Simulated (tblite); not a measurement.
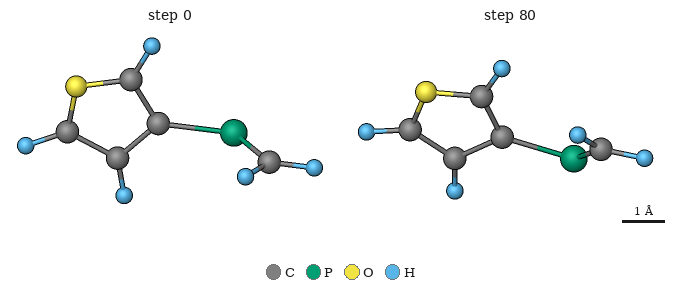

The structure of C5H5OP before (left) and after (right) a relaxation, at one scale.

A ball-and-stick model, seen from a free direction.

Theory: tblite 0.8.0, GFN2-xTB geometry optimisation, gas phase. 

Question: Summarise the run.

Answer: The atom that moves furthest after the best rigid fit is an H atom (1.02 Å). By element the largest moves are H 1.02 Å, P 0.68 Å, C 0.50 Å, O 0.34 Å. Some distances before and after: C–C 1.391 → 1.357 Å, C–O 1.314 → 1.345 Å, C–C 1.402 → 1.427 Å, C–H 1.091 → 1.077 Å. Among the angles between lasting bonds that change: C–P–C 123.2° → 101.4°, O–C–H 127.7° → 117.4°, C–C–H 124.4° → 131.6°. Groups turn about C–P by about 50°. After 80 geometry steps the energy has fallen by 15.9 kcal/mol.
